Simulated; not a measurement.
**Single-point calculation of Ga$_{2}$SbP**

The run: single-point calculation of Ga$_{2}$SbP (P-4m2, 4 atoms in the cell). Method and program: independent-particle optics of r2SCAN bands, plane waves, PAW, no spin polarisation.

The structure was built on a prototype by a generator; it need not be a known phase. The geometry comes from this level: r2SCAN. Figures and captions count atoms from 1; the log counts them from 0 in places.

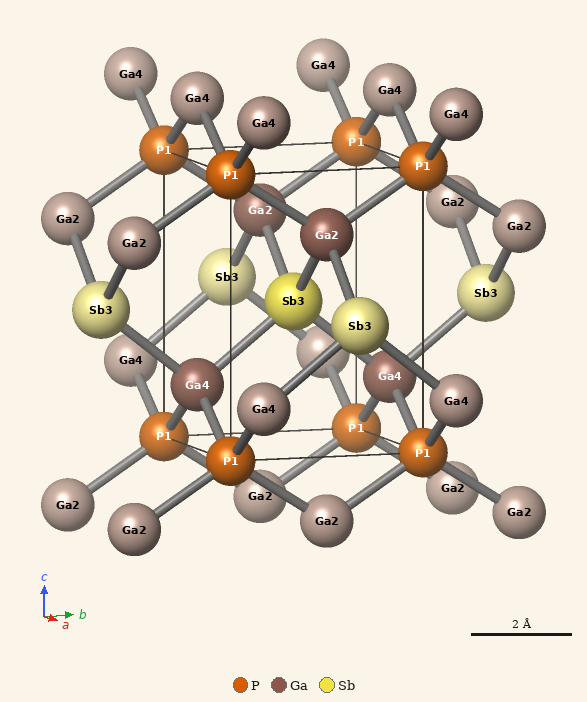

*The structure as given in the input (ball-and-stick view of the cell of the calculation, seen slightly off an axis; neighbours outside the cell are drawn fainter; atoms are numbered from 1 in the order of the input). An atom can appear more than once, as a periodic image.*

Near neighbours in the periodic cell (some may lie outside the picture): P has 4 Ga at 2.42 Å; Ga has 2 P at 2.42 Å and 2 Sb at 2.60 Å; Sb has 4 Ga at 2.60 Å.

### Input file
```yaml
crystal:
  lattice:
    - [4.0926218737, 0.0, 0.0]
    - [0.0, 4.0926218737, 0.0]
    - [0.0, 0.0, 5.8034925878]
  atoms:
    - { symbol: P, position: [0.0, 0.0, 0.0] }
    - { symbol: Ga, position: [0.0, 0.5, 0.7759653733] }
    - { symbol: Sb, position: [0.5, 0.5, 0.5] }
    - { symbol: Ga, position: [0.5, 0.0, 0.2240346267] }
kpoints:
  mp_grid: { grid: [6, 6, 4] }
hamiltonian:
  xc: r2scan
scf:
  occupations: { method: fermi_dirac, width: 0.02 }
output:
  optics:
    e_range: [0, 12]
    de: 0.05
    sigma: 0.1
    bands: { spectra_wanted_up_to: 12 }
  write_density: true
  write_potential: true
  elf: true
  volumetric_format: npy
```

Launch command:
```bash
dft run input.yaml --threads 4 --pin off --max-ram 3686MiB --backend cpu --events-out ev --progress --plain --runs-dir out
```

### The program's output
```
Engine: dft, aarch64-unknown-linux-gnu
Pseudopotentials: kind: paw
Pseudopotential: P, paw, valence charge 5, recommended cutoff 500 eV (meta_gga), P.paw
Pseudopotential: Ga, paw, valence charge 13, recommended cutoff 500 eV (meta_gga), Ga.paw
Pseudopotential: Sb, paw, valence charge 15, recommended cutoff 500 eV (meta_gga), Sb.paw
Functional definition: r2SCAN
  parameter k0 = 0.174
  parameter k1 = 0.065
  parameter a1 = 4.9479
  exchange = r2scan_x(k0 = k0, k1 = k1, a1 = a1)
  correlation = r2scan_c
Crystal: 4 atoms, lattice volume = 97.206 Å³
Basis set: ecut = 500 eV, 2477 PW (Γ), exchange–correlation on 120×120×180 points (64 copies of the dense FFT grid, shifted against one another)
Bands: 28, of which v1, the nominal top of the filled ones, is band 23 counted from 1 (22 counted from 0)
Symmetry: 8 space group operations
Space group: P-4m2 (ITA 115), of the structure as read, at distance tolerance 4.6e-5 Å
k-points: 30 of 144 (time reversal used)
Non-local potential: P, projectors of the file, l = 0: 2, l = 1: 2, l = 2: 2
Non-local potential: Ga, projectors of the file, l = 0: 2, l = 1: 2, l = 2: 3, l = 3: 1
Non-local potential: Sb, projectors of the file, l = 0: 2, l = 1: 2, l = 2: 2, l = 3: 2
PAW form: soft (Blöchl's): semilocal exchange-correlation on the pseudo side does not see the compensation charge
PAW frozen core: P, regenerated for the run's functional (the file was generated under x = pbe(κ = 0.804, μ = 0.2195149727645171), c = pbe(β = 0.06672455060314922))
PAW frozen core: Ga, regenerated for the run's functional (the file was generated under x = pbe(κ = 0.804, μ = 0.2195149727645171), c = pbe(β = 0.06672455060314922))
PAW frozen core: Sb, regenerated for the run's functional (the file was generated under x = pbe(κ = 0.804, μ = 0.2195149727645171), c = pbe(β = 0.06672455060314922))
PAW one-centre angular grid: P, 302 points (default); XC on 160 Gauss nodes
PAW one-centre angular grid: Ga, 590 points (default); XC on 160 Gauss nodes
PAW one-centre angular grid: Sb, 590 points (default); XC on 160 Gauss nodes
Initial density: superposition of atomic densities (neutral atoms: chi_scale 0, normalization atom), corrected by the library's trained network
Initial wavefunctions: pseudopotential atomic-orbital guess
Functional: x = r2scan, c = r2scan; τ floored in thin density (d = 2e-4 eV/Å³)
SCF iter   1: F=—  HF=-14840.006866 eV  |F-HF|=—  |Δ(HF+E_count)|=         —  Δρ=8.67e-3  dr2=4.82e-2  dr2_τ=9.35e-3  ethr=1.77e-3  ⟨swp⟩=7.3  Hψ=4064  notcnv=0
preconditioner: auto → Resta (q_TF=auto, 2.408 Å⁻¹)  ε∞=3.4  [insulator: Δε(μ)=0.484 eV  Ē_g=14.656 eV  σ=0.020 eV  W_gap=1.00  n_scr=20 (ndim 8)  ℏωp=22.6 eV  f_vac=0.039  D(μ)=0.00/eV (n_scr^D=0)  ε∞_Penn≈3.4]
SCF iter   2: F=—  HF=-14840.019485 eV  |F-HF|=—  |Δ(HF+E_count)|=   1.26e-2  Δρ=2.25e-3  dr2=3.04e-3  dr2_τ=1.98e-4  ethr=1.05e-4  ⟨swp⟩=3.0  Hψ=1840  notcnv=0  defer=28
SCF iter   3: F=—  HF=-14840.018744 eV  |F-HF|=—  |Δ(HF+E_count)|=   7.41e-4  Δρ=1.90e-3  dr2=1.46e-3  dr2_τ=2.75e-5  ethr=6.61e-6  ⟨swp⟩=2.0  Hψ=1472  notcnv=0  defer=28
SCF iter   4: F=—  HF=-14840.018953 eV  |F-HF|=—  |Δ(HF+E_count)|=   2.09e-4  Δρ=6.24e-4  dr2=2.48e-4  dr2_τ=2.46e-6  ethr=3.17e-6  ⟨swp⟩=1.4  Hψ=828  notcnv=0  defer=28
SCF iter   5: F=—  HF=-14840.018978 eV  |F-HF|=—  |Δ(HF+E_count)|=   2.51e-5  Δρ=1.16e-4  dr2=1.03e-5  dr2_τ=1.79e-7  ethr=5.39e-7  ⟨swp⟩=2.0  Hψ=995  notcnv=0  defer=28
SCF iter   6: F=—  HF=-14840.018989 eV  |F-HF|=—  |Δ(HF+E_count)|=   1.11e-5  Δρ=2.02e-5  dr2=5.31e-7  dr2_τ=3.55e-9  ethr=2.23e-8  ⟨swp⟩=2.0  Hψ=1052  notcnv=0  defer=28
SCF iter   7: F=—  HF=-14840.018993 eV  |F-HF|=—  |Δ(HF+E_count)|=   3.82e-6  Δρ=3.02e-6  dr2=1.05e-8  dr2_τ=3.81e-10  ethr=1.15e-9  ⟨swp⟩=2.7  Hψ=1386  notcnv=0  defer=28
SCF iter   8: F=—  HF=-14840.018993 eV  |F-HF|=—  |Δ(HF+E_count)|=   1.10e-8  Δρ=7.01e-7  dr2=4.50e-10  dr2_τ=1.02e-11  ethr=2.29e-11  ⟨swp⟩=2.0  Hψ=1502  notcnv=0  defer=28
SCF iter   9: F=—  HF=-14840.018993 eV  |F-HF|=—  |Δ(HF+E_count)|=  2.66e-10  Δρ=2.13e-7  dr2=4.64e-11  dr2_τ=2.66e-12  ethr=1.00e-12  ⟨swp⟩=2.0  Hψ=1502  notcnv=0  defer=28
SCF iter  10: F=-14840.018993 eV  HF=-14840.018993 eV  |F-HF|=3.64e-12  |Δ(HF+E_count)|=  1.82e-12  Δρ=4.79e-8  dr2=2.28e-12  dr2_τ=5.64e-14  ethr=1.00e-12  ⟨swp⟩=9.2  Hψ=3221  notcnv=0
SCF 1 converged in 10 iterations: F = -14840.018993 eV  dr2 = 2.28e-12
  greatest PAW one-centre occupation: 0.994 electrons in one spin orbital (limit 2), on the Ga atom at site 1 (counted from 0), in its partial waves of l = 2
```

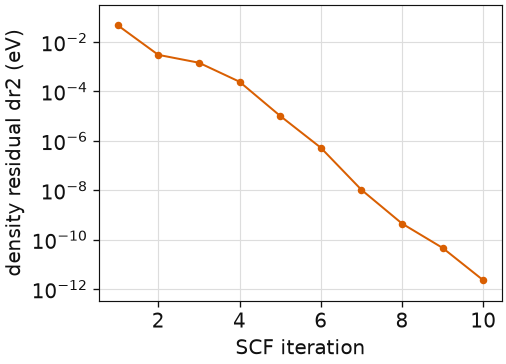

*Convergence of the self-consistent field: density residual dr2 against the SCF iteration.*

The residual falls at every step.

```
NSCF: frozen V_eff on 30 k-points
Optics k sum: 0 of 30 k-points
Optics k sum: 2 of 30 k-points
Optics k sum: 3 of 30 k-points
Optics k sum: 5 of 30 k-points
Optics k sum: 6 of 30 k-points
Optics k sum: 8 of 30 k-points
Optics k sum: 9 of 30 k-points
Optics k sum: 11 of 30 k-points
Optics k sum: 12 of 30 k-points
Optics k sum: 14 of 30 k-points
Optics k sum: 15 of 30 k-points
Optics k sum: 17 of 30 k-points
Optics k sum: 18 of 30 k-points
Optics k sum: 20 of 30 k-points
Optics k sum: 21 of 30 k-points
Optics k sum: 23 of 30 k-points
Optics k sum: 24 of 30 k-points
Optics k sum: 26 of 30 k-points
Optics k sum: 27 of 30 k-points
Optics k sum: 29 of 30 k-points
Optics k sum: 30 of 30 k-points
Optics k sum: 0 of 30 k-points
Optics k sum: 2 of 30 k-points
Optics k sum: 3 of 30 k-points
Optics k sum: 5 of 30 k-points
Optics k sum: 6 of 30 k-points
Optics k sum: 8 of 30 k-points
Optics k sum: 9 of 30 k-points
Optics k sum: 11 of 30 k-points
Optics k sum: 12 of 30 k-points
Optics k sum: 14 of 30 k-points
Optics k sum: 15 of 30 k-points
Optics k sum: 17 of 30 k-points
Optics k sum: 18 of 30 k-points
Optics k sum: 20 of 30 k-points
Optics k sum: 21 of 30 k-points
Optics k sum: 23 of 30 k-points
Optics k sum: 24 of 30 k-points
Optics k sum: 26 of 30 k-points
Optics k sum: 27 of 30 k-points
Optics k sum: 29 of 30 k-points
Optics k sum: 30 of 30 k-points
output.optics: what the bands over the 52 summed would add to eps1, eps2 and the energy-loss function is held between a lower and an upper bound (7 Lanczos steps). eps1, eps2 and their loss function (loss_summed_bands) are given on every row as the summed bands alone make them. Along an axis, on a row where the two bounds hold the loss function to about 1 % of the greater of itself and 0.5 % of |1/eps|, its cell (loss_completed) is given, with the completed eps1 and eps2 that it is formed of (a cell that is left empty reads nan in the table and null in the record). The two bounds hold it so along every axis on all 241 rows up to 12.000 eV. The run works to bound the rows up to 12.000 eV and no higher ones: a peak of the loss function over that energy may be left empty with no warning. To have the run work for it, set output.optics.bands.spectra_wanted_up_to to a higher energy. perfect_screening_sum, loss_f_sum_n_eff and, beside carriers, perfect_screening_limit are those of loss_summed_bands: over the bounded function the two sums would run over rows that are not all bounded, and lack what the bands left out lay past the top of the energy grid. Bounded is said of the bands left out alone, which are those that the basis at basis.ecutwfc holds: it says nothing of that cutoff, of the k-point mesh, of what the sum inside its cells errs by (eps2_relative_error), of the factors of all_electron_strengths, nor of how far the SCF is converged. The bands left out are taken at the k-points, and what their mean over the points' cells stands off that by is in neither bound: the run's estimate of it, which the test of a row counts in, is 0.02 % of |eps| at the most among the values given; where the mean stood off by over 0.5 % the points' spread read 0.1 to 3 times that
SCF converged after 10 iterations
Free energy (F): -14840.018993 eV
Harris-Foulkes:  -14840.018993 eV  (|F-HF|=3.64e-12)
Internal energy: -14840.018993 eV  (E = F + TS)
E sigma→0 (E₀):  -14840.018993 eV
Entropy (-TS):   -0.000000 eV (-0.000 meV/atom)
Fermi energy:    7.767975 eV
--- Per-component energies (eV) ---
  E_band       = -342.729893
  E_kinetic    = 506.518518
  E_local      = -6157.150726  (includes V_loc(G=0)·N_el)
  E_nonlocal   = 1250.870302
  E_hartree    = 2847.101339
  E_xc         = -309.889610
  E_vxc        = -286.004536  (∫ρ·V_xc dr)
  E_paw        = -9186.848830  (= ΣΔE_a)
  E_vpaw       = -1367.224575  (= ΣTr[D̂ρ^β])
  E_aug_tail   = -0.000086  (compensation charges beyond the density's cutoff)
  E_vtau       = 16.058556  (kinetic-family band-sum trace: ∫τ·v_τ [+ j·A + Jᵃ·Aᵃ] dr)
  E_ewald      = -3789.728955
  E_core_change = -0.890945  (= ΣΔE_core)
  E_smearing   = -0.000000  (= −TS)
  E_closure    = 0.000000  (closes the sum)
  Σ components = -14840.018993   (vs F -14840.018993, Δ=0.00e0)
--- Band table (eV; the first three rows and the last of 30) ---
  k-point 0: bands = ["-21.7555", "-21.7555", "-21.7501", "-21.7331", "-21.7152", "-8.0670", "-7.9872", "-7.9872", "-7.9808", "-7.9400", "-7.9400", "-7.9337", "-7.9123", "-7.9045", "-7.8910", "-5.2125", "-2.2721", "0.3400", "4.3721", "4.3721", "7.2566", "7.5147", "7.5147", "8.0078", "8.7043", "9.6117", "10.8884", "10.8884"]
  k-point 1: bands = ["-21.7555", "-21.7555", "-21.7501", "-21.7330", "-21.7152", "-8.0598", "-7.9910", "-7.9816", "-7.9816", "-7.9461", "-7.9461", "-7.9318", "-7.9140", "-7.9043", "-7.8912", "-4.9950", "-3.0002", "1.4018", "4.5646", "4.5646", "5.5057", "6.8928", "6.8928", "8.5158", "9.3543", "10.1267", "11.0176", "11.8738"]
  k-point 2: bands = ["-21.7555", "-21.7555", "-21.7501", "-21.7330", "-21.7152", "-8.0496", "-8.0043", "-7.9727", "-7.9727", "-7.9556", "-7.9556", "-7.9281", "-7.9172", "-7.9041", "-7.8915", "-4.6141", "-3.7225", "3.1647", "3.5545", "4.8463", "4.8463", "6.2964", "6.2964", "8.7305", "9.3738", "10.6294", "11.4625", "13.6218"]
  k-point 29: bands = ["-21.7583", "-21.7583", "-21.7335", "-21.7268", "-21.7202", "-8.0726", "-8.0374", "-7.9771", "-7.9451", "-7.9451", "-7.9374", "-7.9124", "-7.9124", "-7.9068", "-7.9068", "-2.9990", "-1.5041", "0.4648", "0.4648", "3.7442", "3.7442", "3.8639", "3.9803", "11.7614", "11.7614", "11.9418", "12.3025", "12.8125"]
```

### File rho_z.tsv
```
# z_ang	rho[e/angstrom^3]
# format = dft-planar-average/11
# lattice	4.092621874	0.000000000	0.000000000
# lattice	0.000000000	4.092621874	0.000000000
# lattice	0.000000000	0.000000000	5.803492588
# sites	4
# site	15	0.000000000	0.000000000	0.000000000
# site	31	0.000000000	2.046310937	4.503309292
# site	51	2.046310937	2.046310937	2.901746294
# site	31	2.046310937	0.000000000	1.300183295
0.000000	2.084835e-1
0.128967	2.109601e-1
0.257933	2.177020e-1
0.386900	2.269356e-1
0.515866	2.370482e-1
0.644833	2.518328e-1
0.773799	2.909899e-1
0.902766	4.019148e-1
1.031732	6.344310e-1
1.160699	9.366419e-1
1.289665	1.100635e0
1.418632	9.725087e-1
1.547598	6.688072e-1
1.676565	4.099671e-1
1.805531	2.765202e-1
1.934498	2.301674e-1
2.063464	2.257708e-1
2.192431	2.491673e-1
2.321397	3.091910e-1
2.450364	4.228156e-1
2.579330	5.916396e-1
2.708297	7.764683e-1
2.837263	9.011446e-1
2.966230	9.011446e-1
3.095196	7.764683e-1
3.224163	5.916396e-1
3.353129	4.228156e-1
3.482096	3.091910e-1
3.611062	2.491673e-1
3.740029	2.257708e-1
3.868995	2.301674e-1
3.997962	2.765202e-1
4.126928	4.099671e-1
4.255895	6.688072e-1
4.384861	9.725087e-1
4.513828	1.100635e0
4.642794	9.366419e-1
4.771761	6.344310e-1
4.900727	4.019148e-1
5.029694	2.909899e-1
5.158660	2.518328e-1
5.287627	2.370482e-1
5.416593	2.269356e-1
5.545560	2.177020e-1
5.674526	2.109601e-1
```

### File v_z.tsv
```
# z_ang	v_es[eV]	v_tot[eV]
# format = dft-planar-average/11
# xc	r2scan
# density_cutoff_ev	2000
# datasets	P=:simpson_from_first_knot:soft:shift=0	Ga=:simpson_from_first_knot:soft:shift=0	Sb=:simpson_from_first_knot:soft:shift=0
# lattice	4.092621874	0.000000000	0.000000000
# lattice	0.000000000	4.092621874	0.000000000
# lattice	0.000000000	0.000000000	5.803492588
# sites	4
# site	15	0.000000000	0.000000000	0.000000000
# site	31	0.000000000	2.046310937	4.503309292
# site	51	2.046310937	2.046310937	2.901746294
# site	31	2.046310937	0.000000000	1.300183295
0.000000	1.840743e0	-7.819301e0
0.128967	2.006346e0	-7.630309e0
0.257933	2.483707e0	-7.106028e0
0.386900	3.146390e0	-6.425280e0
0.515866	3.828846e0	-5.781107e0
0.644833	4.433489e0	-5.217346e0
0.773799	4.862494e0	-4.748763e0
0.902766	5.066001e0	-4.499171e0
1.031732	5.130840e0	-4.415653e0
1.160699	5.166911e0	-4.328212e0
1.289665	5.204714e0	-4.256021e0
1.418632	5.261230e0	-4.128205e0
1.547598	5.341419e0	-3.979442e0
1.676565	5.434984e0	-3.833590e0
1.805531	5.482618e0	-3.764359e0
1.934498	5.421128e0	-3.905320e0
2.063464	5.259865e0	-4.167902e0
2.192431	5.016973e0	-4.552008e0
2.321397	4.673824e0	-5.069063e0
2.450364	4.299420e0	-5.671323e0
2.579330	3.996907e0	-6.202438e0
2.708297	3.793327e0	-6.563253e0
2.837263	3.692275e0	-6.758805e0
2.966230	3.692275e0	-6.758805e0
3.095196	3.793327e0	-6.563253e0
3.224163	3.996907e0	-6.202438e0
3.353129	4.299420e0	-5.671323e0
3.482096	4.673824e0	-5.069063e0
3.611062	5.016973e0	-4.552008e0
3.740029	5.259865e0	-4.167902e0
3.868995	5.421128e0	-3.905320e0
3.997962	5.482618e0	-3.764359e0
4.126928	5.434984e0	-3.833590e0
4.255895	5.341419e0	-3.979442e0
4.384861	5.261230e0	-4.128205e0
4.513828	5.204714e0	-4.256021e0
4.642794	5.166911e0	-4.328212e0
4.771761	5.130840e0	-4.415653e0
4.900727	5.066001e0	-4.499171e0
5.029694	4.862494e0	-4.748763e0
5.158660	4.433489e0	-5.217346e0
5.287627	3.828846e0	-5.781107e0
5.416593	3.146390e0	-6.425280e0
5.545560	2.483707e0	-7.106028e0
5.674526	2.006346e0	-7.630309e0
```

### File optics_head.txt
```
# E[eV]	eps2_xx	eps2_yy	eps2_zz	eps2_xy	eps2_xz	eps2_yz	eps1_xx	eps1_yy	eps1_zz	eps1_xy	eps1_xz	eps1_yz	loss_summed_bands_xx	loss_summed_bands_yy	loss_summed_bands_zz	eps1_completed_xx	eps1_completed_yy	eps1_completed_zz	eps2_completed_xx	eps2_completed_yy	eps2_completed_zz	loss_completed_xx	loss_co
# format = dft-optics/6
# eps_inf(xx yy zz) = 12.598644 12.598644 12.994399
# eps_inf_bands = all
# eps_inf_summed_bands(xx yy zz) = 12.516248 12.516248 12.911786
# eps_inf_completed(xx yy zz) = 12.598644 12.598644 12.994399
# k_sum = mesh_cells
# eps2_relative_error = 0.0012
# eps_inf_relative_error = 0.0038
# f_sum_n_eff(xx yy zz) = 20.343478 20.343478 20.315062 of n_electrons = 46.000000
# f_sum_n_eff_momentum_only(xx yy zz) = 15.770894 15.770894 15.793077
# loss_f_sum_n_eff(xx yy zz) = 20.345180 20.345180 20.315509
# perfect_screening_sum(xx yy zz) = 0.920104 0.920104 0.922551
# perfect_screening_sum_on_rows(xx yy zz) = 0.920104 0.920104 0.922551
# the maxima of the summed bands' own loss function (the loss_summed_bands columns) are measured between the rows too: peak_sampling_summed_bands says what part of their heights the rows count for, and missed_extrema_summed_bands lists those of which they count for under four fifths, the half width
# peak_sampling_summed_bands_xx(least_part_sampled least_sampled_at_ev n_extrema n_missed) = 9.957562e-1 1.8286501568353883 12 0
# peak_sampling_summed_bands_yy(least_part_sampled least_sampled_at_ev n_extrema n_missed) = 9.957562e-1 1.8286501568353906 12 0
# peak_sampling_summed_bands_zz(least_part_sampled least_sampled_at_ev n_extrema n_missed) = 9.992497e-1 6.513408011632387 8 0
# peak_sampling_completed and missed_extrema_completed say the same of the loss function that is bounded in the bands left out (the loss_completed columns), of its maxima between two points that are bounded alone
# peak_sampling_completed_xx(least_part_sampled least_sampled_at_ev n_extrema n_missed) = 9.957071e-1 1.8285249339988656 12 0
# peak_sampling_completed_yy(least_part_sampled least_sampled_at_ev n_extrema n_missed) = 9.957071e-1 1.8285249339988636 12 0
# peak_sampling_completed_zz(least_part_sampled least_sampled_at_ev n_extrema n_missed) = 9.992855e-1 2.5308705102548092 9 0
# n_bands = 52
# n_bands_set_by = photon_energy
# the loss_summed_bands columns' heights are not shown to be converged in n_bands (drawn for output.optics.bands)
# valid_up_to_ev = 20.030901
# least_direct_gap_ev = 4.930305e-1 at k(fractional) = 0.000000 0.000000 0.000000, k_point = 0, channel = 0, bands = 22 23 (counted from 0)
# evaluated_top_ev = 52.800000
# all_electron_strengths = true
# band_completion = completed
# the eps1, eps2 and loss_summed_bands columns, and eps_inf_summed_bands or eps1_interband_at_0, are the summed bands' own on every row. eps_inf is eps_inf_completed where that is given along all three axes. loss_summed_bands is the loss function of that eps1 and eps2 (beside carriers the total's).
# response = whole
# tolerance = 0.01
# method = lanczos_chains
# lanczos_steps = 7
# chains_run = together
# ended_by = wanted_rows_settled
# boundable_up_to_ev = 20.030894
# wanted_up_to_ev = 12.000000
# the run works to bound the rows up to wanted_up_to_ev and no higher ones, so that a peak of the completed columns over that energy may read nan with no warning: a higher spectra_wanted_up_to under output.optics.bands (a deck at auto types it in the place of auto) has the run work for it too
# change_inside_cells = 0.0002 (estimated)
# the bands left out are taken at the k-points, and what their mean over the points' cells stands off that by is in neither bound: this much, as a part of |eps| at the most among the values given, which the test of a row counts in (under method = linear_solves it holds an estimate of how far a sum a
# bound_at_0(xx yy zz) = bounded bounded bounded
# rows_by_bound_xx(bounded bounds_too_wide limited_by_band_error limited_by_mesh_spread above_boundable_range not_finite) = 241 0 0 0 0 0
# rows_by_bound_yy(bounded bounds_too_wide limited_by_band_error limited_by_mesh_spread above_boundable_range not_finite) = 241 0 0 0 0 0
# rows_by_bound_zz(bounded bounds_too_wide limited_by_band_error limited_by_mesh_spread above_boundable_range not_finite) = 241 0 0 0 0 0
# bounded_ranges_ev_xx = 0.000000-12.000000
# bounded_ranges_ev_yy = 0.000000-12.000000
# bounded_ranges_ev_zz = 0.000000-12.000000
```

### Summary

```json
{"quantity": "outcome", "value": "converged"}
{"quantity": "space group (tolerance 0.01 Å)", "value": "P-4m2 (115)"}
{"quantity": "electrons treated", "value": "46"}
{"quantity": "free energy", "value": "−14840.0190 eV"}
{"quantity": "Fermi energy", "value": "7.768 eV"}
{"quantity": "band gap", "value": "0.49 eV"}
{"quantity": "hardware", "value": "4 threads of Arm Neoverse V1, 24 GiB of memory available, shared host"}
{"quantity": "wall time", "value": "53 s (CPU time 3.5 min)"}
{"quantity": "peak memory", "value": "1.2 GiB"}
```
